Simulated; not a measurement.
The calculation's input:

```
crystal:
  periodic: [false, false, false]
  atoms:
    - {symbol: F, position_ang: [0.275880, -1.098798, -0.237700]}
    - {symbol: Ge, position_ang: [-0.513672, -0.811774, -1.753110]}
    - {symbol: O, position_ang: [-1.917288, 0.180255, -1.462733]}
    - {symbol: O, position_ang: [0.605056, 0.007337, -2.809679]}
    - {symbol: O, position_ang: [-0.979601, -2.349954, -2.428193]}
    - {symbol: H, position_ang: [-1.700298, 1.041817, -1.088512]}
    - {symbol: H, position_ang: [1.401421, -0.505888, -2.988029]}
    - {symbol: H, position_ang: [-1.585693, -2.842714, -1.863155]}
basis:
  gaussian: {orbitals: def2-TZVPD}
hamiltonian: {xc: pbe0}
output: {forces: true, orbitals: {seedname: orbitals}}
```

Command:

```sh
dft run input.yaml --threads 2 --pin off --max-ram 5220MiB --events-out events.jsonl --progress --plain --runs-dir runs
```

Geometry: PBE0-D4/def2-SVP.

The calculation used isolated molecule in a Gaussian basis; Kohn-Sham density functional theory, functional PBE0.

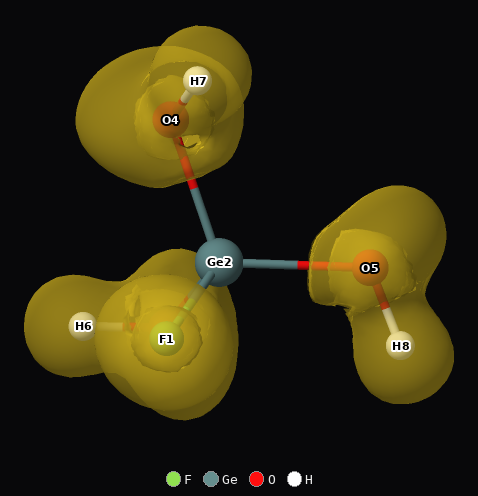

FGeH3O3. Isosurface of the ELF at 0.75 (yellow), seen at an oblique angle. Only the valence region is drawn (cores and ρ < 0.01 e/Å³ removed).

Where are the electrons localised?

Answer. The ELF exceeds this value in one region wrapped around F (its valence shell) and three joined regions spread over several atoms (H, O), in which their bonds and any lone pairs are merged.

Values along some short contacts:
Ge–F (1.73 Å): the ELF peaks at about 0.80 in the valence shell of F, 0.6 Å from its nucleus, and is about 0.25 at the midpoint. Ge–O (1.74 Å): the ELF peaks at about 0.85 in the valence shell of O, 0.6 Å from its nucleus, and is about 0.35 at the midpoint.

The run behind this (8 atoms in its input) took 6.9 s on 2 threads of Intel Xeon Platinum 8488C (Sapphire Rapids). The host was shared, and the program was a development build.
